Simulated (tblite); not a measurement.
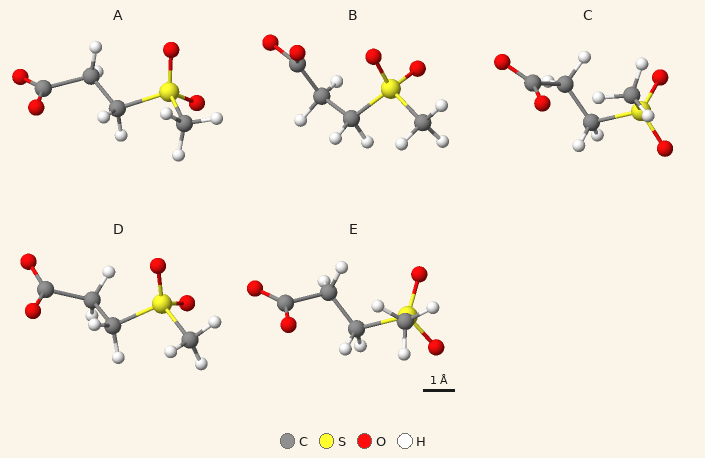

5 geometries from one relaxation of C4H7O4S (charge −1), in shuffled order. The picture is a ball-and-stick view, seen at a tilt.

The calculation used tblite 0.8.0, GFN2-xTB geometry optimisation, gas phase. 

Order the frames from highest to lowest energy.

B, D, A, E, C. They are steps 0, 59, 160, 185, 259, at +233.4 kJ/mol, +47.8 kJ/mol, +27.2 kJ/mol, +18.6 kJ/mol relative to the last. The largest move after the best rigid fit is that of an O atom, 2.88 Å. By element the largest moves are O 2.88 Å, H 1.97 Å, C 1.24 Å, S 1.08 Å. Some distances before and after: C–O 1.410 → 1.229 Å, C–C 1.459 → 1.598 Å, C–S 1.762 → 1.810 Å, C–H 1.121 → 1.081 Å. Bond angles that change, for instance: O–C–O 116.0° → 129.3°, C–C–O 127.9° → 115.4°, S–C–H 112.7° → 104.1°. Groups turn about C–S by about 115°, C–S by about 45°, C–C by about 45°. Over 259 geometry steps the energy falls by 233.4 kJ/mol.

Run time: the GFN2-xTB geometry optimisation behind this (16 atoms in its input) needed 1.4 s (wall time) on one thread of Arm Neoverse V2, with a peak memory of 0.18 GiB. The host was shared with other jobs.
